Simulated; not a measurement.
# SiPNH₈O: geometry relaxation (part 1 of 2)

SiPNH₈O, computed with RKS PBE0/STO-3G.

The input holds or restrains some coordinates. It belongs to a series of runs on one base structure; here: pulled along the bonds that form and break, towards end B.

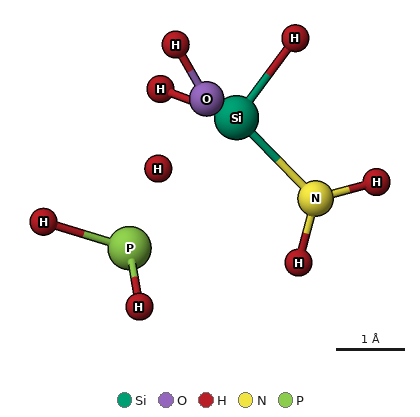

Fig. 1: The input geometry (ball-and-stick view, seen at a tilt).

Input file:
```yaml
crystal:
  periodic: [false, false, false]
  atoms:
    - { symbol: Si, position_ang: [-0.8785, 0.1267, 0.3969] }
    - { symbol: O, position_ang: [0.2053, -1.6211, 0.5973] }
    - { symbol: H, position_ang: [-1.7932, 0.0179, -0.7397] }
    - { symbol: H, position_ang: [-1.6556, -0.3105, 1.57] }
    - { symbol: "N", position_ang: [-0.1109, 1.4993, 1.0569] }
    - { symbol: H, position_ang: [0.8171, -1.1404, -0.4166] }
    - { symbol: P, position_ang: [0.8239, 0.3203, -1.4972] }
    - { symbol: H, position_ang: [-0.2747, -2.4394, 0.4658] }
    - { symbol: H, position_ang: [0.4634, 2.1066, 0.4967] }
    - { symbol: H, position_ang: [-0.4881, 1.9576, 1.8663] }
    - { symbol: H, position_ang: [0.7077, -0.6615, -2.467] }
    - { symbol: H, position_ang: [2.1834, 0.1445, -1.3295] }
basis:
  gaussian: { orbitals: STO-3G }
hamiltonian:
  xc: pbe0
relax:
  f_tol: 0.15
  max_steps: 25
  restrain:
    - { distance: [0, 6], at: 2.18, k: 30.0 }
    - { distance: [5, 1], at: 0.97, k: 30.0 }
    - { distance: [0, 1], at: 3.07, k: 30.0 }
    - { distance: [5, 6], at: 2.68, k: 30.0 }
output:
  orbitals: {}
```

Run on 1 thread of Arm Neoverse V1, 24 GiB of memory available, shared host.

Launch command:
```bash
dft run input.yaml --threads 1 --pin off --max-ram 2048MiB --backend cpu --events-out ev --progress --plain --runs-dir out
```

Log:
```
The last accepted step is kept in [file] (removed where the run ends without a failure and the disk answers)
Engine: dft, aarch64-unknown-linux-gnu
Functional definition: PBE0
  parameter a = 0.25
  parameter kappa = 0.804
  parameter beta = 0.06672455060314922
  exchange = (1 - a)*pbe_x(kappa = kappa, mu = beta*pi^2/3) + a*exact_x
  correlation = pbe_c(beta = beta)
491 factors; integrals over basis functions are off by at most 1.1e-5 eV
mean field evaluation 1: about -20573.1405 eV, gradient 2.7e1 eV
mean field evaluation 2: about -20572.3690 eV, gradient 3.2e1 eV
mean field evaluation 4: about -20575.3984 eV, gradient 1.4e0 eV
mean field evaluation 8: about -20575.4048 eV, gradient 1.7e-2 eV
mean field -20575.40478536 eV, -756.1321793516 hartree, gradient 8.6e-6 eV, S^2 0.000000; 0 other end points of the search recorded, 0 dependent functions left out
the calculation of the forces begins
reference -20575.40480373 eV, -756.1321800267 hartree; 26, 26 occupied and 10, 10 virtual orbitals, 491 factors
relax step   1: F+E_penalty+E_count = -20575.40478536 eV  Δ(F+E_penalty+E_count) = +0.000e0 eV  max|allowed force component| = 6.640e0 eV/Å  E_restraint = 29.80567817 eV  max|allowed force component, restraints' pulls added| = 2.416e1 eV/Å  Δτ_max = 0.0000 Å  (22 SCF iters, accepted)
  distance Si 0 - P 6 = 2.5541 Å
  distance H 5 - O 1 = 1.2780 Å
  distance Si 0 - O 1 = 2.0663 Å
  distance H 5 - P 6 = 1.8170 Å
these checks for a lower state are left out or cut short: starts, cluster_reference, orbital_swaps, neighbouring_geometries, increment
491 factors; integrals over basis functions are off by at most 8.5e-6 eV
mean field evaluation 16: about -20574.7986 eV, gradient 1.7e0 eV
mean field -20574.80851717 eV, -756.1102669000 hartree, gradient 2.2e-5 eV, S^2 0.000000; 0 other end points of the search recorded, 0 dependent functions left out
[... from here on the field's lines of each further geometry are left out, up to the last ...]
relax step   2: F+E_penalty+E_count = -20574.80851717 eV  Δ(F+E_penalty+E_count) = +5.963e-1 eV  max|allowed force component| = 4.618e0 eV/Å  E_restraint = 14.47695254 eV  max|allowed force component, restraints' pulls added| = 1.714e1 eV/Å  Δτ_max = 0.1947 Å  (30 SCF iters, accepted)
relax step   3: F+E_penalty+E_count = -20574.42889524 eV  Δ(F+E_penalty+E_count) = +3.796e-1 eV  max|allowed force component| = 4.760e0 eV/Å  E_restraint = 4.74061054 eV  max|allowed force component, restraints' pulls added| = 1.048e1 eV/Å  Δτ_max = 0.1947 Å  (30 SCF iters, accepted)
relax step   4: F+E_penalty+E_count = -20574.67430569 eV  Δ(F+E_penalty+E_count) = -2.454e-1 eV  max|allowed force component| = 4.161e0 eV/Å  E_restraint = 1.07401470 eV  max|allowed force component, restraints' pulls added| = 6.103e0 eV/Å  Δτ_max = 0.1948 Å  (30 SCF iters, accepted)
relax step   5: F+E_penalty+E_count = -20575.63074077 eV  Δ(F+E_penalty+E_count) = -9.564e-1 eV  max|allowed force component| = 1.630e0 eV/Å  E_restraint = 0.10471431 eV  max|allowed force component, restraints' pulls added| = 1.169e0 eV/Å  Δτ_max = 0.1949 Å  (24 SCF iters, accepted)
relax step   6: F+E_penalty+E_count = -20576.25396085 eV  Δ(F+E_penalty+E_count) = -6.232e-1 eV  max|allowed force component| = 8.933e-1 eV/Å  E_restraint = 0.03531316 eV  max|allowed force component, restraints' pulls added| = 7.964e-1 eV/Å  Δτ_max = 0.1949 Å  (24 SCF iters, accepted)
relax step   7: F+E_penalty+E_count = -20576.66492874 eV  Δ(F+E_penalty+E_count) = -4.110e-1 eV  max|allowed force component| = 8.221e-1 eV/Å  E_restraint = 0.02363375 eV  max|allowed force component, restraints' pulls added| = 5.170e-1 eV/Å  Δτ_max = 0.1950 Å  (23 SCF iters, accepted)
relax step   8: F+E_penalty+E_count = -20576.93914994 eV  Δ(F+E_penalty+E_count) = -2.742e-1 eV  max|allowed force component| = 8.694e-1 eV/Å  E_restraint = 0.02390233 eV  max|allowed force component, restraints' pulls added| = 5.122e-1 eV/Å  Δτ_max = 0.1938 Å  (22 SCF iters, accepted)
relax step   9: F+E_penalty+E_count = -20577.12181505 eV  Δ(F+E_penalty+E_count) = -1.827e-1 eV  max|allowed force component| = 7.865e-1 eV/Å  E_restraint = 0.02559410 eV  max|allowed force component, restraints' pulls added| = 3.896e-1 eV/Å  Δτ_max = 0.2000 Å  (27 SCF iters, accepted)
relax step  10: F+E_penalty+E_count = -20577.16476211 eV  Δ(F+E_penalty+E_count) = -4.295e-2 eV  max|allowed force component| = 1.792e0 eV/Å  E_restraint = 0.03893577 eV  max|allowed force component, restraints' pulls added| = 1.695e0 eV/Å  Δτ_max = 0.1954 Å  (29 SCF iters, accepted)
relax step  11: F+E_penalty+E_count = -20577.25452219 eV  Δ(F+E_penalty+E_count) = -8.976e-2 eV  max|allowed force component| = 1.206e0 eV/Å  E_restraint = 0.03021214 eV  max|allowed force component, restraints' pulls added| = 4.501e-1 eV/Å  Δτ_max = 0.2000 Å  (29 SCF iters, accepted)
relax step  12: F+E_penalty+E_count = -20577.26094097 eV  Δ(F+E_penalty+E_count) = -6.419e-3 eV  max|allowed force component| = 9.793e-1 eV/Å  E_restraint = 0.02583153 eV  max|allowed force component, restraints' pulls added| = 7.254e-1 eV/Å  Δτ_max = 0.1472 Å  (30 SCF iters, accepted)
relax step  13: F+E_penalty+E_count = -20577.29218390 eV  Δ(F+E_penalty+E_count) = -3.124e-2 eV  max|allowed force component| = 1.311e0 eV/Å  E_restraint = 0.02496626 eV  max|allowed force component, restraints' pulls added| = 6.102e-1 eV/Å  Δτ_max = 0.1099 Å  (24 SCF iters, accepted)
relax step  14: F+E_penalty+E_count = -20577.31833030 eV  Δ(F+E_penalty+E_count) = -2.615e-2 eV  max|allowed force component| = 8.443e-1 eV/Å  E_restraint = 0.02738322 eV  max|allowed force component, restraints' pulls added| = 3.306e-1 eV/Å  Δτ_max = 0.2000 Å  (29 SCF iters, accepted)
relax step  15: F+E_penalty+E_count = -20577.31618795 eV  Δ(F+E_penalty+E_count) = +2.142e-3 eV  max|allowed force component| = 8.759e-1 eV/Å  E_restraint = 0.02183589 eV  max|allowed force component, restraints' pulls added| = 6.055e-1 eV/Å  Δτ_max = 0.2000 Å  (24 SCF iters, accepted)
relax step  16: F+E_penalty+E_count = -20577.33922855 eV  Δ(F+E_penalty+E_count) = -2.304e-2 eV  max|allowed force component| = 7.901e-1 eV/Å  E_restraint = 0.02309257 eV  max|allowed force component, restraints' pulls added| = 4.810e-1 eV/Å  Δτ_max = 0.2000 Å  (23 SCF iters, accepted)
relax step  17: F+E_penalty+E_count = -20577.37171418 eV  Δ(F+E_penalty+E_count) = -3.249e-2 eV  max|allowed force component| = 6.248e-1 eV/Å  E_restraint = 0.02371078 eV  max|allowed force component, restraints' pulls added| = 3.131e-1 eV/Å  Δτ_max = 0.2000 Å  (29 SCF iters, accepted)
relax step  18: F+E_penalty+E_count = -20577.38252949 eV  Δ(F+E_penalty+E_count) = -1.082e-2 eV  max|allowed force component| = 8.058e-1 eV/Å  E_restraint = 0.01801474 eV  max|allowed force component, restraints' pulls added| = 4.209e-1 eV/Å  Δτ_max = 0.1998 Å  (24 SCF iters, accepted)
relax step  19: F+E_penalty+E_count = -20577.35685032 eV  Δ(F+E_penalty+E_count) = +2.568e-2 eV  max|allowed force component| = 2.199e0 eV/Å  E_restraint = 0.13716077 eV  max|allowed force component, restraints' pulls added| = 4.700e0 eV/Å  Δτ_max = 0.1917 Å  (29 SCF iters, rejected (line search))
relax step  20: F+E_penalty+E_count = -20577.39896960 eV  Δ(F+E_penalty+E_count) = -1.644e-2 eV  max|allowed force component| = 7.722e-1 eV/Å  E_restraint = 0.02017872 eV  max|allowed force component, restraints' pulls added| = 1.583e-1 eV/Å  Δτ_max = 0.0958 Å  (24 SCF iters, accepted)
relax step  21: F+E_penalty+E_count = -20577.40979162 eV  Δ(F+E_penalty+E_count) = -1.082e-2 eV  max|allowed force component| = 5.845e-1 eV/Å  E_restraint = 0.02699657 eV  max|allowed force component, restraints' pulls added| = 5.785e-1 eV/Å  Δτ_max = 0.0843 Å  (23 SCF iters, accepted)
the calculation of the forces begins
reference -20577.40759439 eV, -756.2057812260 hartree; 26, 26 occupied and 10, 10 virtual orbitals, 495 factors
relax step  22: F+E_penalty+E_count = -20577.40757550 eV  Δ(F+E_penalty+E_count) = +2.216e-3 eV  max|allowed force component| = 8.464e-1 eV/Å  E_restraint = 0.01903104 eV  max|allowed force component, restraints' pulls added| = 4.652e-2 eV/Å  Δτ_max = 0.0879 Å  (24 SCF iters, accepted)
```

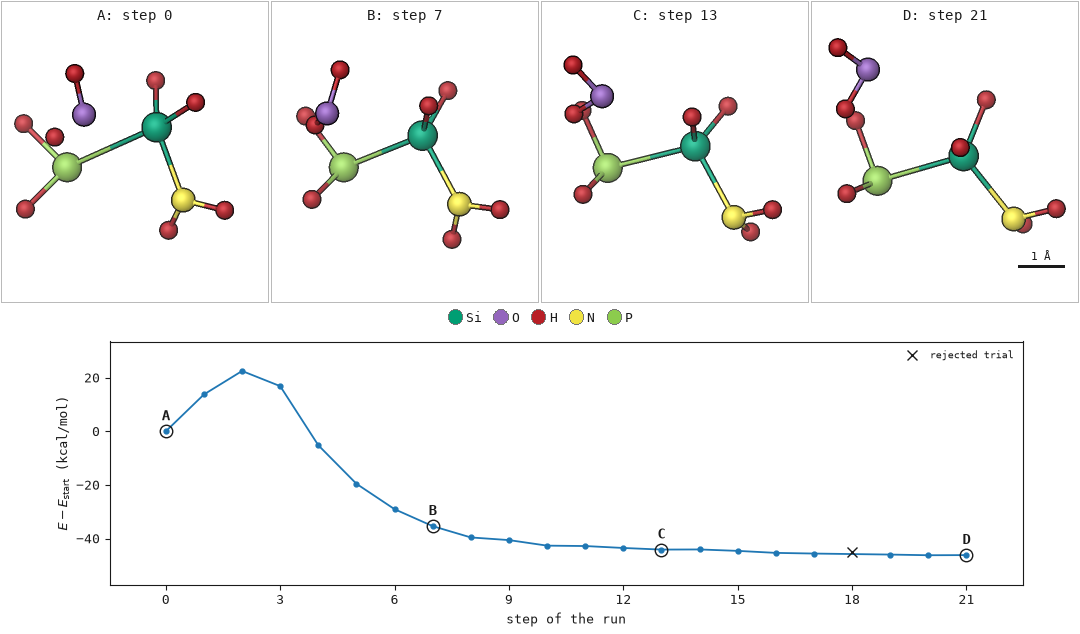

Fig. 2: Frames of the restrained relaxation (ball-and-stick view, seen at a tilt) above the curves, on which the letters mark them (the first geometry is step 0 here and step 1 in the log).

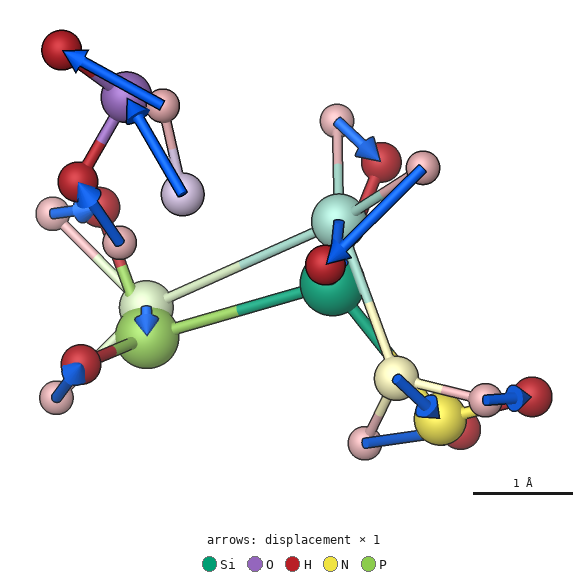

Fig. 3: Start (faint) and end (solid) with the displacements as blue arrows, at true length (ball-and-stick view, seen at a tilt). The two geometries are laid on each other by the best rigid fit. Over 21 geometry steps the energy falls by 46.2 kcal/mol. The largest force component goes from 6.6 to 0.85 eV/Å. The line search rejected the trial step at point 18 (counted from 0) and went back. The atom that moves furthest after the best rigid fit is H4 (1.41 Å). By element the largest moves are H 1.41 Å, O 1.20 Å, N 0.76 Å, Si 0.69 Å, P 0.33 Å. Distances before and after: Si1–P7 2.554 → 2.194 Å, O2–H6 1.278 → 1.001 Å, Si1–N5 1.706 → 1.784 Å, O2–H8 0.958 → 1.017 Å. Among the angles that change: H4–Si1–P7 164.7° → 115.2°, Si1–P7–H12 123.8° → 94.9°, H3–Si1–P7 81.2° → 109.2°. (Atoms are counted from 1 in the order of the input.)

```
  distance Si 0 - P 6 = 2.1944 Å
  distance H 5 - O 1 = 1.0008 Å
  distance Si 0 - O 1 = 3.0726 Å
  distance H 5 - P 6 = 2.6902 Å
495 factors; integrals over basis functions are off by at most 3.7e-5 eV
mean field -20577.40757550 eV, -756.2057805317 hartree, gradient 1.2e-5 eV, S^2 0.000000; 1 other end points of the search recorded, 0 dependent functions left out
the calculation of the forces begins
reference -20577.40759439 eV, -756.2057812260 hartree; 26, 26 occupied and 10, 10 virtual orbitals, 495 factors
Total energy: -20577.40759439 eV, -756.2057812260 hartree
Atom 0 at    -0.422263     0.638345     0.294015 Å, force    -0.272272     0.086701     0.357326 eV/Å
Atom 1 at    -0.163913    -2.393677    -0.131721 Å, force    -0.846403    -0.398488     0.117785 eV/Å
Atom 2 at    -1.765958     0.395104    -0.204082 Å, force     0.019147     0.034204     0.001655 eV/Å
Atom 3 at    -0.206707    -0.232443     1.427476 Å, force     0.010124     0.030684    -0.006675 eV/Å
Atom 4 at    -0.193050     2.291132     0.923945 Å, force    -0.008655    -0.038788    -0.028563 eV/Å
Atom 5 at     0.765517    -2.055910    -0.285752 Å, force     0.846224     0.056972    -0.029582 eV/Å
Atom 6 at     1.010399     0.402030    -1.351341 Å, force     0.271920     0.185086    -0.437029 eV/Å
Atom 7 at     0.050775    -3.383833    -0.048345 Å, force    -0.012488    -0.005863     0.003160 eV/Å
Atom 8 at    -0.466860     2.983255     0.186144 Å, force    -0.010123     0.021563     0.019742 eV/Å
Atom 9 at    -0.883896     2.468274     1.692158 Å, force    -0.010678     0.004222    -0.014113 eV/Å
Atom 10 at     0.363849    -0.725633    -1.888139 Å, force     0.027760     0.034217     0.027283 eV/Å
Atom 11 at     1.911906    -0.386644    -0.614457 Å, force    -0.014556    -0.010510    -0.010989 eV/Å
Dipole moment:    -0.050583    -0.299518    -0.045926 e Å
```

Trajectory as extended XYZ (Å, eV, eV/Å), 18 of the 22 frames kept, from step=1 to step=22:
```
12
Properties=species:S:1:pos:R:3:forces:R:3 step=1 energy=-20575.40478
Si   -0.8785    0.1267    0.3969    1.0967  -3.1142   0.7120
O     0.2053   -1.6211    0.5973    2.0825   6.6400  -0.7349
H    -1.7932    0.0179   -0.7397   -0.0655   0.2142   0.3779
H    -1.6556   -0.3105    1.5700   -0.0219   0.3518  -0.4796
N    -0.1109    1.4993    1.0569   -0.3622  -1.2396  -0.6151
H     0.8171   -1.1404   -0.4166   -1.0583   0.1335   0.4021
P     0.8239    0.3203   -1.4972   -0.2128  -1.1593   1.2855
H    -0.2747   -2.4394    0.4658   -2.1902  -3.1062  -1.0087
H     0.4634    2.1066    0.4967    0.6818   0.8121  -0.7401
H    -0.4881    1.9576    1.8663   -0.5055   0.6302   1.2404
H     0.7077   -0.6615   -2.4670   -0.0971  -0.2179  -0.4419
H     2.1834    0.1445   -1.3295    0.6524   0.0553   0.0024
12
Properties=species:S:1:pos:R:3:forces:R:3 step=2 energy=-20574.80852
Si   -0.9077    0.2424    0.3231    2.0136  -3.7983   0.8695
O     0.3320   -1.7291    0.6065    1.6039   4.6185   0.1884
H    -1.8045    0.0254   -0.7497   -1.2711   0.4777  -0.5284
H    -1.6480   -0.2993    1.5498    0.6852   0.5168  -1.4439
N    -0.1060    1.5119    1.0553   -0.3629   0.2325   0.1683
H     0.8043   -1.2938   -0.2974   -1.4618  -1.6799   0.8774
P     0.7697    0.4308   -1.5210    0.5600  -0.9978   0.0033
H    -0.2924   -2.4728    0.4551   -0.8491  -1.5662  -1.7171
H     0.4712    2.1191    0.4928    0.7121   0.9827  -0.5061
H    -0.4912    1.9633    1.8761   -0.2387   0.6266   0.8779
H     0.7053   -0.6490   -2.4595   -0.4916   0.4279   0.6783
H     2.1672    0.1512   -1.3312   -0.8995   0.1594   0.5324
12
Properties=species:S:1:pos:R:3:forces:R:3 step=3 energy=-20574.42890
Si   -0.9162    0.3568    0.2319    1.3170  -4.7603   1.5638
O     0.4638   -1.8541    0.6426   -0.3619   0.2129   3.1457
H    -1.8355    0.0378   -0.7662   -1.8965   0.7328  -1.0870
H    -1.6273   -0.2889    1.5138    1.2359   0.7736  -2.3306
N    -0.1062    1.5321    1.0571    0.0915   1.3280   0.3001
H     0.7938   -1.4593   -0.1953    0.0594  -0.0926  -2.2523
P     0.7081    0.5303   -1.5364    1.7195  -1.7979  -0.8016
H    -0.2957   -2.4825    0.4252    0.1609   0.0490  -1.1083
H     0.4816    2.1365    0.4924    0.6967   1.1253  -0.0882
H    -0.4941    1.9730    1.8876   -0.1429   0.6381   0.7021
H     0.6920   -0.6364   -2.4370   -0.8890   1.1522   1.2296
H     2.1355    0.1546   -1.3160   -1.9906   0.6389   0.7268
12
Properties=species:S:1:pos:R:3:forces:R:3 step=5 energy=-20575.63074
Si   -0.8473    0.3778    0.1079   -0.1611  -1.6297   1.2540
O     0.6497   -2.1814    0.7347   -1.6048  -0.7431  -0.1325
H    -1.9417    0.1449   -0.8188   -0.4442   1.0886  -0.1317
H    -1.4894   -0.2804    1.2999    0.9463  -0.3604  -1.0271
N    -0.1131    1.6129    1.0306   -0.1915   0.4143  -0.5492
H     0.8182   -1.6406   -0.0984    0.5524   0.4516  -0.5839
P     0.6508    0.5800   -1.5419    1.4280  -0.8974  -0.9140
H    -0.3033   -2.4936    0.4335    1.1370   0.1033   0.6907
H     0.5130    2.2446    0.5115    0.0007   0.6933   0.3571
H    -0.5036    2.0076    1.9001    0.0030   0.2190  -0.1039
H     0.5625   -0.5847   -2.3660   -0.4969   0.4576   0.6414
H     2.0040    0.2128   -1.1932   -1.1690   0.2028   0.4990
```

Timing: the PBE0/STO-3G relaxation behind this (12 atoms in its input) took 62 s (wall time) on one thread of Arm Neoverse V1. The machine was shared, so the time is rough. The program was a development build.
